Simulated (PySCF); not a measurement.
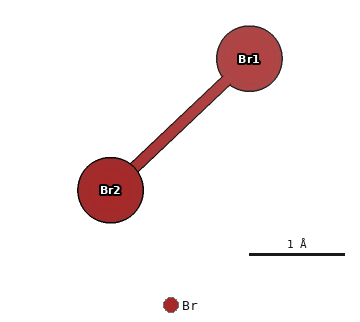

Figure 1. The input geometry of the first run (ball-and-stick view, seen at an oblique angle; atoms are numbered from 1 in the order of the input). Bond lengths as drawn: Br–Br 2.30 Å.

**Br$_{2}$: one change and its effect**

System: Br$_{2}$.
Method of the first run: TDDFT PBE0/aug-cc-pVDZ, vertical, gas phase, core orbitals frozen in the response (PySCF 2.14.0).

The geometry comes from this level: PBE0-D3(BJ)/def2-SVP. Text and figures count atoms from 1; the logs count them from 0 in places.

### Input file, the first run
```
{"job": {"kind": "uv", "xc": "PBE0", "basis": "aug-cc-pVDZ"}, "charge": 0, "multiplicity": 1}
Br     1.149408    -0.000000    -0.000000
Br    -1.149408     0.000000     0.000000
```

The first line tells a small driver script what to run in PySCF; the rest is the geometry in Å.

Command:
```bash
OMP_NUM_THREADS=1 python <driver script> task.json out
```

Hardware: 1 CPU thread, shared host.

### Output (the first run)
```
coarse grid: 14664 points
cycle   1  E = -5147.6486954525  dE = -1.946e+00  |g| = 1.107e-01  |ddm| = 2.132e+00
cycle   2  E = -5147.6504492701  dE = -1.754e-03  |g| = 7.234e-02  |ddm| = 2.953e-01
cycle   3  E = -5147.6518734708  dE = -1.424e-03  |g| = 1.437e-02  |ddm| = 1.539e-01
cycle   4  E = -5147.6519394220  dE = -6.595e-05  |g| = 1.862e-03  |ddm| = 1.890e-02
cycle   5  E = -5147.6519402388  dE = -8.168e-07  |g| = 1.253e-04  |ddm| = 4.315e-03
final grid: 26152 points
cycle   6  E = -5147.6519478504  dE = -4.649e-09  |g| = 6.168e-05  |ddm| = 6.640e-04
cycle   7  E = -5147.6519478510  dE = -5.784e-10  |g| = 3.528e-05  |ddm| = 2.916e-04
cycle   8  E = -5147.6519478512  dE = -2.456e-10  |g| = 1.126e-06  |ddm| = 1.031e-04
converged SCF energy = -5147.6519478512

Static polarisability (au): isotropic 42.290, principal 33.715 33.715 59.439

Singlet excitations
state   eV       nm        f      main configurations
  1   2.7275    454.6   0.00125   H->L 1.00
  2   2.7275    454.6   0.00125   H-1->L 1.00
  3   4.8869    253.7   0.00000   H-3->L 1.00
  4   4.8869    253.7   0.00000   H-2->L 1.00
  5   7.9023    156.9   0.00000   H->L+1 0.97
  6   7.9023    156.9   0.00000   H-1->L+1 0.97
  7   8.2317    150.6   0.64227   H-4->L 0.72, H-1->L+4 0.08, H->L+3 0.08
  8   8.4564    146.6   0.06397   H->L+2 0.99
  9   8.4564    146.6   0.06397   H-1->L+2 0.99
 10   8.8598    139.9   0.00000   H->L+3 0.30, H-1->L+4 0.30, H-1->L+3 0.19

Triplet excitations (Tamm-Dancoff, eV): 1.9879 1.9879 4.1577 4.1577
```

For the second run the input was changed thus:
```diff
-"basis": "aug-cc-pVDZ"
+"basis": "def2-TZVPD"
```

What does this change do to the results?

The total energy of the second run is 35.2 kcal/mol lower, which measures the change of settings and not a stability. The LUMO goes from −3.83 to −3.68 eV. The lowest excitation goes from 2.73 to 2.82 eV. The strongest computed line goes from 8.23 to 8.07 eV (the strongest in each run, whichever transition that is). The SCF takes 9 iterations against 8. The basis functions go from 72 to 114.

### Output (the second run)
```
coarse grid: 14664 points
cycle   1  E = -5147.6955494369  dE = -1.990e+00  |g| = 4.158e-01  |ddm| = 1.609e+00
cycle   2  E = -5147.7001699811  dE = -4.621e-03  |g| = 3.188e-01  |ddm| = 3.040e-01
cycle   3  E = -5147.7078347621  dE = -7.665e-03  |g| = 2.254e-02  |ddm| = 1.635e-01
cycle   4  E = -5147.7079464118  dE = -1.116e-04  |g| = 7.928e-03  |ddm| = 2.333e-02
cycle   5  E = -5147.7079626618  dE = -1.625e-05  |g| = 5.815e-04  |ddm| = 6.029e-03
cycle   6  E = -5147.7079627205  dE = -5.872e-08  |g| = 9.434e-05  |ddm| = 7.047e-04
final grid: 26152 points
cycle   7  E = -5147.7079749306  dE = -3.406e-09  |g| = 8.881e-05  |ddm| = 2.096e-04
cycle   8  E = -5147.7079749309  dE = -2.574e-10  |g| = 7.652e-05  |ddm| = 1.001e-04
cycle   9  E = -5147.7079749313  dE = -4.238e-10  |g| = 2.355e-06  |ddm| = 3.912e-05
converged SCF energy = -5147.7079749313

Static polarisability (au): isotropic 45.138, principal 36.557 36.557 62.301

Singlet excitations
state   eV       nm        f      main configurations
  1   2.8196    439.7   0.00120   H-1->L 1.00
  2   2.8196    439.7   0.00120   H->L 1.00
  3   5.0091    247.5   0.00000   H-3->L 1.00
  4   5.0091    247.5   0.00000   H-2->L 1.00
  5   7.6626    161.8   0.00000   H-1->L+2 0.95
  6   7.6626    161.8   0.00000   H->L+2 0.95
  7   8.0229    154.5   0.05950   H->L+1 0.99
  8   8.0229    154.5   0.05950   H-1->L+1 0.99
  9   8.0726    153.6   0.47021   H-4->L 0.49, H-1->L+3 0.13, H->L+4 0.13
 10   8.2675    150.0   0.00000   H->L+4 0.27, H-1->L+3 0.27, H-1->L+4 0.23

Triplet excitations (Tamm-Dancoff, eV): 2.0962 2.0962 4.2591 4.2591
```

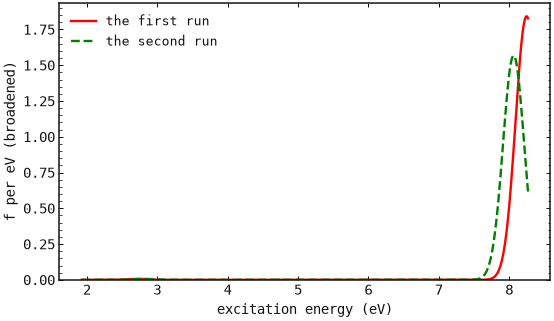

Figure 2. Absorption of the two runs from their computed states, each broadened by a Gaussian of 0.35 eV full width; the range ends where the shorter list of states ends.

### The two runs side by side

| quantity | the first run | the second run |
| --- | --- | --- |
| outcome | converged | converged |
| total energy (hartree) | −5147.651948 | −5147.707975 |
| HOMO (eV) | −8.20 | −8.16 |
| LUMO (eV) | −3.83 | −3.68 |
| dipole moment (D) | 0.00 | 0.00 |
| lowest excitation (eV) | 2.73 | 2.82 |
| SCF iterations | 8 | 9 |
| strongest computed line (eV) | 8.23 | 8.07 |
| basis functions | 72 | 114 |
| wall time (shared host) | 4 s | 7.5 s |

For both runs: Spin–orbit coupling is left out, which matters for the heavy atoms.

Hardware for the timed runs behind this: one thread of Arm Neoverse N1. The machines were shared with other jobs.
